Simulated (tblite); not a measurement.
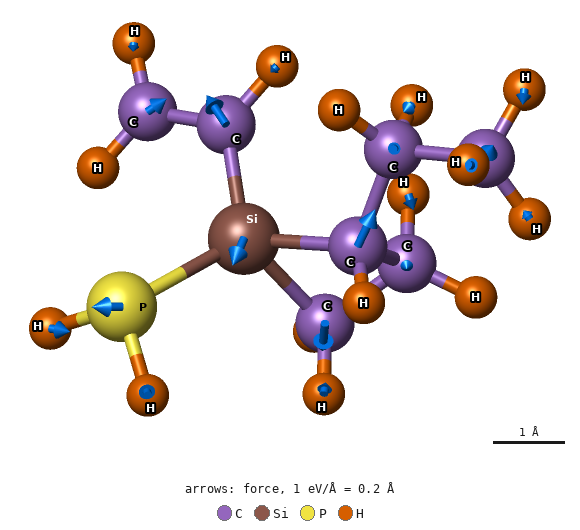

Starting geometry of C₇H₁₅PSi with the computed forces as blue arrows. A ball-and-stick model, seen at a tilt.

These are results of GFN2-xTB geometry optimisation, gas phase in tblite, not measurements. 

> Is this structure relaxed? If not, where do the atoms go?

It isn't relaxed: the largest force vector, on a C atom, is 3.40 eV/Å. The final displacements have little in common with the starting forces (cosine between the two patterns 0.22). The atom that moves furthest after the best rigid fit is an H atom (1.25 Å). Largest moves by element: H 1.25 Å, C 0.50 Å, P 0.22 Å, Si 0.14 Å. Some distances before and after: C–Si 1.798 → 1.889 Å, C–Si 1.844 → 1.927 Å, H–P 1.466 → 1.383 Å, P–Si 2.190 → 2.256 Å. Among the angles between lasting bonds that change: Si–P–H 111.4° → 94.7°, Si–P–H 109.3° → 93.6°, H–P–H 106.7° → 92.1°. Among other motions, torsion angles change about C–Si by about 45°, C–C by about 25°, C–C by about 25°. The energy falls by 43.7 kcal/mol in 167 geometry steps. Cost: 3.4 s on 1 thread of Arm Neoverse N1, with other jobs on the host.
